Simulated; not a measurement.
Geometry relaxation of BNH$_{3}$

BNH$_{3}$, multiplicity 2, computed with B3LYP/def2-SVP, UKS.

Figures and captions count atoms from 1; the log counts them from 0 in places.

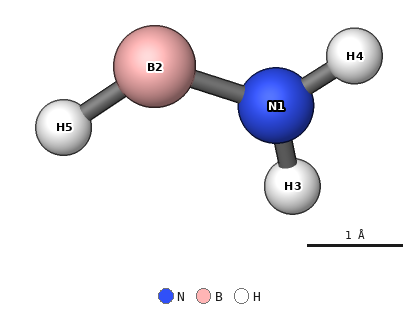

*The starting structure (ball-and-stick view, seen at a tilt; atoms are numbered from 1 in the order of the input).*

Bond lengths as drawn: B–H 1.19 Å, B–N 1.38 Å and H–N 1.01 Å.

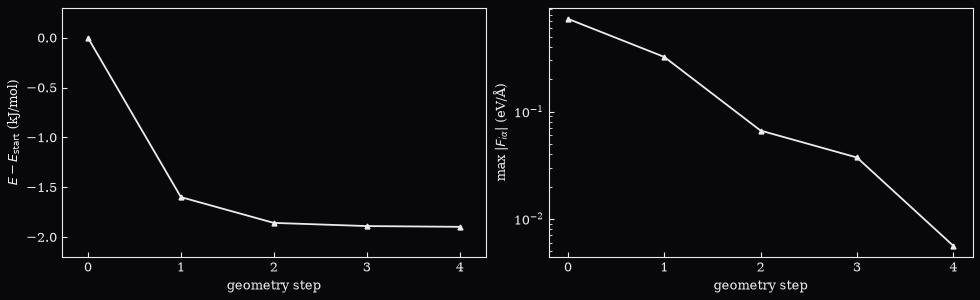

*Progress of the relaxation, step by step (the first geometry is step 0 here and step 1 in the log).*

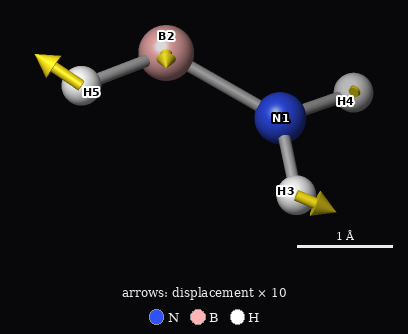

*The starting structure with the displacements as yellow arrows, magnified 10 times (ball-and-stick view, seen at a tilt). The two geometries are laid on each other by the best rigid fit.*

The atom that moves furthest after the best rigid fit is H5 (0.060 Å). By element the largest moves are H 0.060 Å, B 0.021 Å, N 0.005 Å. Among the contacts that change: B2–H5 1.191 → 1.206 Å, N1–H3 1.005 → 1.020 Å. Among the angles that change: N1–B2–H5 121.5° → 125.5°. Over 4 geometry steps the energy falls by 1.90 kJ/mol. The largest force component goes from 0.73 to 0.0056 eV/Å. (Atoms are counted from 1 in the order of the input.)

These pictures come from the run below.

## Input
```yaml
crystal:
  periodic: [false, false, false]
  atoms:
    - symbol: N
      position_ang: [-0.395600, -0.007800, -0.658000]
    - symbol: B
      position_ang: [0.369600, -0.158900, 0.483700]
    - symbol: H
      position_ang: [-0.511800, -0.749300, -1.326600]
    - symbol: H
      position_ang: [-0.878600, 0.844500, -0.888200]
    - symbol: H
      position_ang: [0.928800, -1.181900, 0.727100]
basis:
  gaussian:
    orbitals: def2-SVP
hamiltonian:
  xc: {name: B3LYP}
relax: {}
magnetization:
  spin_polarized: true
  initial_magnetization: 1
```

Launched with:
```bash
dft run molecule.yaml --threads 1 --pin off --max-ram 3480MiB --events-out events.jsonl --progress --plain --runs-dir runs
```

## Output
```
The last accepted step is kept in runs//last_step.txt (removed where the run ends without a failure and the disk answers)
Functional definition: B3LYP
  name "B3LYP"
  parameter a0 = 0.2
  parameter ax = 0.72
  parameter ac = 0.81
  exchange = (1 - a0 - ax)*slater_x + ax*b88_x + a0*exact_x
  correlation = (1 - ac)*vwn_rpa_c + ac*lyp_c
488 factors; integrals over basis functions are off by at most 3.1e-4 eV
mean field evaluation 1: about -2207.5492 eV, gradient 3.5e1 eV
mean field evaluation 2: about -2200.2442 eV, gradient 5.2e1 eV
mean field evaluation 4: about -2212.4498 eV, gradient 1.3e0 eV
mean field evaluation 8: about -2212.4620 eV, gradient 1.6e-2 eV
mean field -2212.46201060 eV, -81.3064792289 hartree, gradient 3.0e-5 eV, S^2 0.752208; 0 other end points of the search recorded, 0 dependent functions left out
the calculation of the forces begins
reference -2212.46219623 eV, -81.3064860508 hartree; 8, 7 occupied and 35, 36 virtual orbitals, 488 factors
relax step   1: F+E_penalty+E_count = -2212.46201060 eV  Δ(F+E_penalty+E_count) = +0.000e0 eV  max|allowed force component| = 7.303e-1 eV/Å  Δτ_max = 0.0000 Å  (24 SCF iters, accepted)
these checks for a lower state are left out or cut short: starts, cluster_reference, orbital_swaps, neighbouring_geometries, increment
488 factors; integrals over basis functions are off by at most 3.2e-4 eV
mean field evaluation 16: about -2212.4778 eV, gradient 2.9e-3 eV
mean field -2212.47858471 eV, -81.3070883164 hartree, gradient 4.3e-5 eV, S^2 0.752213; 0 other end points of the search recorded, 0 dependent functions left out
the calculation of the forces begins
reference -2212.47877068 eV, -81.3070951506 hartree; 8, 7 occupied and 35, 36 virtual orbitals, 488 factors
relax step   2: F+E_penalty+E_count = -2212.47858471 eV  Δ(F+E_penalty+E_count) = -1.657e-2 eV  max|allowed force component| = 3.226e-1 eV/Å  Δτ_max = 0.0356 Å  (25 SCF iters, accepted)
these checks for a lower state are left out or cut short: starts, cluster_reference, orbital_swaps, neighbouring_geometries, increment
488 factors; integrals over basis functions are off by at most 3.2e-4 eV
mean field -2212.48126657 eV, -81.3071868729 hartree, gradient 4.2e-5 eV, S^2 0.752218; 0 other end points of the search recorded, 0 dependent functions left out
the calculation of the forces begins
reference -2212.48145271 eV, -81.3071937132 hartree; 8, 7 occupied and 35, 36 virtual orbitals, 488 factors
relax step   3: F+E_penalty+E_count = -2212.48126657 eV  Δ(F+E_penalty+E_count) = -2.682e-3 eV  max|allowed force component| = 6.641e-2 eV/Å  Δτ_max = 0.0198 Å  (26 SCF iters, accepted)
these checks for a lower state are left out or cut short: starts, cluster_reference, orbital_swaps, neighbouring_geometries, increment
488 factors; integrals over basis functions are off by at most 3.2e-4 eV
mean field -2212.48159606 eV, -81.3071989813 hartree, gradient 2.1e-5 eV, S^2 0.752220; 0 other end points of the search recorded, 0 dependent functions left out
the calculation of the forces begins
reference -2212.48178222 eV, -81.3072058226 hartree; 8, 7 occupied and 35, 36 virtual orbitals, 488 factors
relax step   4: F+E_penalty+E_count = -2212.48159606 eV  Δ(F+E_penalty+E_count) = -3.295e-4 eV  max|allowed force component| = 3.731e-2 eV/Å  Δτ_max = 0.0054 Å  (22 SCF iters, accepted)
these checks for a lower state are left out or cut short: starts, cluster_reference, orbital_swaps, neighbouring_geometries, increment
488 factors; integrals over basis functions are off by at most 3.2e-4 eV
mean field evaluation 32: about -2212.4816 eV, gradient 1.1e-1 eV
mean field -2212.48167640 eV, -81.3072019339 hartree, gradient 1.6e-5 eV, S^2 0.752224; 0 other end points of the search recorded, 0 dependent functions left out
the calculation of the forces begins
reference -2212.48186260 eV, -81.3072087764 hartree; 8, 7 occupied and 35, 36 virtual orbitals, 488 factors
relax step   5: F+E_penalty+E_count = -2212.48167640 eV  Δ(F+E_penalty+E_count) = -8.034e-5 eV  max|allowed force component| = 5.616e-3 eV/Å  Δτ_max = 0.0037 Å  (22 SCF iters, accepted)
488 factors; integrals over basis functions are off by at most 3.2e-4 eV
mean field -2212.48167640 eV, -81.3072019339 hartree, gradient 1.6e-5 eV, S^2 0.752224; 1 other end points of the search recorded, 0 dependent functions left out
the calculation of the forces begins
reference -2212.48186260 eV, -81.3072087764 hartree; 8, 7 occupied and 35, 36 virtual orbitals, 488 factors
Total energy: -2212.48186260 eV, -81.3072087764 hartree
Atom 0 at    -0.397004    -0.010222    -0.661860 Å, force     0.002811    -0.000792     0.004382 eV/Å
Atom 1 at     0.369374    -0.176228     0.472241 Å, force    -0.003664     0.000766    -0.005616 eV/Å
Atom 2 at    -0.538847    -0.737255    -1.362570 Å, force     0.000378     0.000224     0.000614 eV/Å
Atom 3 at    -0.881436     0.852992    -0.887356 Å, force     0.000581    -0.000365     0.000627 eV/Å
Atom 4 at     0.960313    -1.182687     0.777545 Å, force    -0.000106     0.000167    -0.000007 eV/Å
Dipole moment:    -0.268359    -0.015867    -0.444994 e Å
```

## Trajectory as extended XYZ (Å, eV, eV/Å), 5 frames, from step=1 to step=5
```
5
Properties=species:S:1:pos:R:3:forces:R:3 step=1 energy=-2212.46201
N    -0.3956   -0.0078   -0.6580    0.3552   0.2392   0.7303
B     0.3696   -0.1589    0.4837   -0.2576   0.1295  -0.3329
H    -0.5118   -0.7493   -1.3266   -0.1414  -0.3738  -0.4710
H    -0.8786    0.8445   -0.8882   -0.2290   0.2882  -0.1845
H     0.9288   -1.1819    0.7271    0.2728  -0.2832   0.2581
5
Properties=species:S:1:pos:R:3:forces:R:3 step=2 energy=-2212.47858
N    -0.3984   -0.0057   -0.6611    0.1893   0.0249   0.3226
B     0.3690   -0.1689    0.4765   -0.1032   0.0220  -0.1533
H    -0.5238   -0.7464   -1.3442   -0.0830  -0.0549  -0.1701
H    -0.8830    0.8539   -0.8895   -0.0640   0.0454  -0.0740
H     0.9487   -1.1863    0.7563    0.0609  -0.0374   0.0748
5
Properties=species:S:1:pos:R:3:forces:R:3 step=3 energy=-2212.48127
N    -0.3984   -0.0067   -0.6620    0.0619  -0.0664   0.0579
B     0.3690   -0.1754    0.4720   -0.0108   0.0060  -0.0131
H    -0.5334   -0.7413   -1.3565   -0.0320   0.0466  -0.0216
H    -0.8835    0.8555   -0.8889   -0.0049  -0.0112  -0.0159
H     0.9587   -1.1854    0.7733   -0.0141   0.0250  -0.0073
5
Properties=species:S:1:pos:R:3:forces:R:3 step=4 energy=-2212.48160
N    -0.3978   -0.0085   -0.6614    0.0116  -0.0373  -0.0079
B     0.3691   -0.1763    0.4719    0.0065   0.0052   0.0132
H    -0.5366   -0.7388   -1.3600   -0.0110   0.0278   0.0007
H    -0.8824    0.8542   -0.8886    0.0026  -0.0080   0.0007
H     0.9601   -1.1839    0.7761   -0.0097   0.0123  -0.0068
5
Properties=species:S:1:pos:R:3:forces:R:3 step=5 energy=-2212.48168
N    -0.3970   -0.0102   -0.6619    0.0028  -0.0008   0.0044
B     0.3694   -0.1762    0.4722   -0.0037   0.0008  -0.0056
H    -0.5388   -0.7373   -1.3626    0.0004   0.0002   0.0006
H    -0.8814    0.8530   -0.8874    0.0006  -0.0004   0.0006
H     0.9603   -1.1827    0.7775   -0.0001   0.0002   0.0000
```

## Key numbers

| quantity | value |
| --- | --- |
| outcome | converged |
| total energy | −81.307209 hartree |
| basis functions | 43 |
| largest force | 0.007 eV/Å |
| ⟨S²⟩ | 0.752 |
| SCF solution under orbital rotations | stable |
| dipole moment | 2.50 D |
| hardware | 1 thread of Arm Neoverse V2, 128 GiB of memory available, shared host |
| wall time | 6.3 s |
| peak memory | 0.11 GiB |
